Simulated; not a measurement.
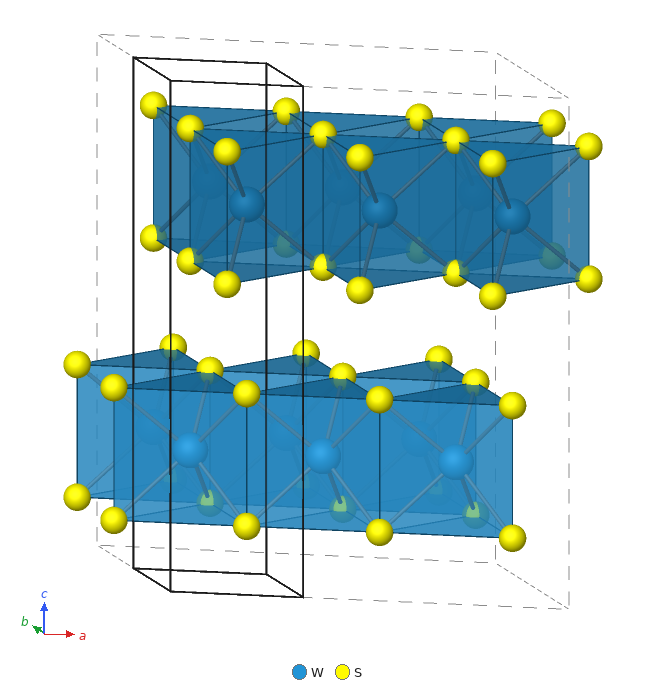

This polyhedral model is shown slightly off an axis. The drawing covers 3×2×1 cells, and the solid lines enclose one conventional unit cell. A few atoms beyond the faces are included.

WS$_{2}$, space group P6_3/mmc (No. 194), a = 3.17 Å, b = 3.17 Å, c = 11.99 Å, α = 90.00°, β = 90.00°, γ = 120.00°.

Method used: unnamed code, DFT, r2SCAN, plane waves, PAW. It ran with wavefunction cutoff 500 eV, a 9×9×2 grid in reciprocal space, no spin polarisation.

Question: What is the electronic character?

Answer: A semiconductor at this level, with a gap of 1.04 eV, indirect; the smallest direct gap is 1.85 eV.

Question: How strongly do the electrons screen (ε∞)?

Answer: ε∞ averages 11.4.

Its origin is a structure type filled with these elements by a generator (whether the compound takes this form wasn't checked). The cell was then strained or its atoms displaced on purpose. An electronic-structure calculation with the program was run on it.

Run time: the run behind this (6 atoms in its input) needed 43 s on one NVIDIA H100 GPU, with 2 threads of AMD EPYC 7R13 (Zen 3). The host was shared with other jobs. The program was a development build.
